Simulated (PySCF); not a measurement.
# One shape, several levels: C3F6 (hexafluoropropylene)

We compute a comparison of 6 runs (B3LYP/def2-SVP, BHLYP/def2-SVP, CAM-B3LYP/def2-SVP, M06-L/def2-SVP, TPSS/def2-SVP, wB97X/def2-SVP) of C3F6 (hexafluoropropylene). 

The calculation is run with PySCF 2.14.0.

1 further run of the same task is left out (set aside as unsound or not needed).

### 1 The structure to begin with

C3F6 has 9 atoms, charge 0, and is taken as a singlet. As SMILES, `FC(F)=C(F)C(F)(F)F`. The coordinates come from a PBE0-D4/def2-TZVP relaxation.

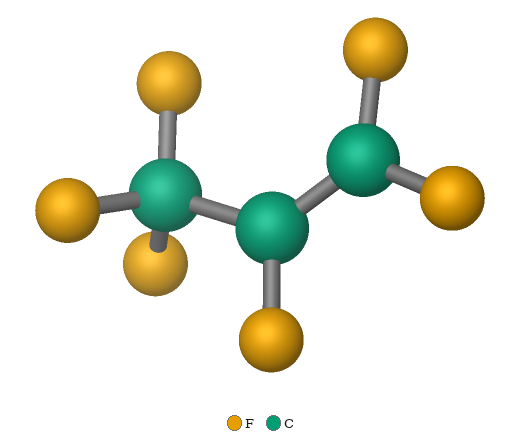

Viewed from a chosen angle; fluorine amber, carbon teal.

### 2 A single-point energy at B3LYP/def2-SVP (run 1)

The input, job.py:

```python
from pyscf import gto, dft

mol = gto.Mole()
mol.atom = [
    ('F', (2.023520, -0.271130, 0.593250)),
    ('C', (1.311770, -0.079850, -0.478440)),
    ('F', (2.048190, -0.035240, -1.552840)),
    ('C', (-0.006940, 0.057990, -0.514960)),
    ('F', (-0.607110, 0.248910, -1.687470)),
    ('C', (-0.955770, 0.025720, 0.641250)),
    ('F', (-1.850240, -0.954150, 0.485310)),
    ('F', (-1.637730, 1.171760, 0.718770)),
    ('F', (-0.325700, -0.164010, 1.795120)),
]
mol.basis = 'def2-svp'
mol.max_memory = 1860
mol.charge = 0
mol.verbose = 3
mol.build()

mf = dft.RKS(mol)
mf.xc = 'b3lyp'
mf.conv_tol = 1e-10
mf.grids.level = 5
mf.kernel()
if not mf.converged:
    mf = mf.newton().run(mf.mo_coeff, mf.mo_occ)

e_tot = mf.e_tot
print('E(%s) = %.9f' % ('B3LYP', e_tot))
```

Command:

```console
$ OMP_NUM_THREADS=1 python job.py
```

Output:

```text
converged SCF energy = -712.776456084
E(B3LYP) = -712.776456084
```

It took 57 s on 1 thread of Arm Neoverse V2, shared host; peak memory 0.75 GiB.

### 3 A single-point energy at BHLYP/def2-SVP (run 2)

The input, calc.py:

```python
from pyscf import gto, dft

mol = gto.Mole()
mol.atom = [
    ('F', (2.023520, -0.271130, 0.593250)),
    ('C', (1.311770, -0.079850, -0.478440)),
    ('F', (2.048190, -0.035240, -1.552840)),
    ('C', (-0.006940, 0.057990, -0.514960)),
    ('F', (-0.607110, 0.248910, -1.687470)),
    ('C', (-0.955770, 0.025720, 0.641250)),
    ('F', (-1.850240, -0.954150, 0.485310)),
    ('F', (-1.637730, 1.171760, 0.718770)),
    ('F', (-0.325700, -0.164010, 1.795120)),
]
mol.basis = 'def2-svp'
mol.max_memory = 1860
mol.verbose = 4
mol.charge = 0
mol.build()

calc0 = dft.RKS(mol, xc='bhandhlyp')
calc0.conv_tol = 1e-10
calc0.grids.level = 5
calc0.kernel()
if not calc0.converged:
    calc0 = calc0.newton().run(calc0.mo_coeff, calc0.mo_occ)

energy = calc0.e_tot
print('Final energy', energy)
```

Command:

```console
$ OMP_NUM_THREADS=1 python calc.py
```

Output:

```text
PySCF version 2.14.0

[... 79 lines left out ...]
converged SCF energy = -712.490174634491
Final energy -712.490174634491
```

It took 53 s on 1 thread of Arm Neoverse V2, shared host; peak memory 0.75 GiB.

Runs 3 to 4 aren't shown in full; the table further down has their settings and results.

### 4 A single-point energy at TPSS/def2-SVP (run 5)

The input, job.py:

```python
from pyscf import gto, dft

system = gto.Mole()
system.atom = '''
F      2.023520    -0.271130     0.593250
C      1.311770    -0.079850    -0.478440
F      2.048190    -0.035240    -1.552840
C     -0.006940     0.057990    -0.514960
F     -0.607110     0.248910    -1.687470
C     -0.955770     0.025720     0.641250
F     -1.850240    -0.954150     0.485310
F     -1.637730     1.171760     0.718770
F     -0.325700    -0.164010     1.795120
'''
system.charge = 0
system.verbose = 3
system.basis = 'def2-svp'
system.max_memory = 1860
system.spin = 0
system.build()

mf = dft.RKS(system, xc='tpss')
mf.conv_tol = 1e-10
mf.grids.level = 5
mf.kernel()
if not mf.converged:
    mf = mf.newton().run(mf.mo_coeff, mf.mo_occ)

energy = mf.e_tot
print(f'total energy: {energy:.8f} hartree')
```

Command:

```console
$ OMP_NUM_THREADS=1 python job.py
```

Output:

```text
converged SCF energy = -712.839570034816
total energy: -712.83957003 hartree
```

Wall time 1.9 min (1 thread of Arm Neoverse V2, shared host); peak memory 0.77 GiB.

### 5 A single-point energy at wB97X/def2-SVP (run 6)

The input, mol.xyz:

```xyz
9

F      2.023520    -0.271130     0.593250
C      1.311770    -0.079850    -0.478440
F      2.048190    -0.035240    -1.552840
C     -0.006940     0.057990    -0.514960
F     -0.607110     0.248910    -1.687470
C     -0.955770     0.025720     0.641250
F     -1.850240    -0.954150     0.485310
F     -1.637730     1.171760     0.718770
F     -0.325700    -0.164010     1.795120
```

The input, input.py:

```python
from pyscf import gto, dft

mol = gto.M(
    atom='mol.xyz',
    max_memory=1860,
    basis='def2-svp',
    verbose=3,
)

mf = dft.RKS(mol)
mf.xc = 'wb97x'
mf.grids.level = 5
mf.conv_tol = 1e-10
mf.kernel()
if not mf.converged:
    mf = mf.newton().run(mf.mo_coeff, mf.mo_occ)

e_tot = mf.e_tot
print('Final energy', e_tot)
```

Command:

```console
$ OMP_NUM_THREADS=1 python input.py
```

Output:

```text
converged SCF energy = -712.627202933884
Final energy -712.6272029338841
```

It took 73 s on 1 thread of Arm Neoverse V2, shared host; peak memory 0.75 GiB.

### 6 All runs side by side

```
run               level  energy (Eh)  dipole moment (D)  HOMO energy (eV)  LUMO energy (eV)  wall time
  1      B3LYP/def2-SVP  -712.776456               1.07             -7.89             -0.56       57 s
  2      BHLYP/def2-SVP  -712.490175               1.11             -9.63              0.69       53 s
  3  CAM-B3LYP/def2-SVP  -712.595927               1.08             -9.54              0.87       68 s
  4      M06-L/def2-SVP  -712.693597               1.11             -7.04             -1.08    1.9 min
  5       TPSS/def2-SVP  -712.839570               1.06             -6.69             -1.10    1.9 min
  6      wB97X/def2-SVP  -712.627203               1.10            -10.57              1.97       73 s
```

### 7 Summary of results

| quantity | value |
| --- | --- |
| run 6: total energy | -712.62720 Eh |
| run 6: dipole moment | 1.10 D |
| run 6: HOMO energy | -10.57 eV |
| run 6: LUMO energy | 1.97 eV |
| run 6: HOMO–LUMO gap | 12.54 eV |

**Reading.** The dipole moment (its size) runs from 1.06 D (TPSS/def2-SVP) to 1.11 D (M06-L/def2-SVP). The HOMO–LUMO gap runs from 5.59 eV (TPSS/def2-SVP) to 12.54 eV (wB97X/def2-SVP). Totals of different functionals can't be ranked against each other. All runs together took 8.1 min, the longest 1.9 min.
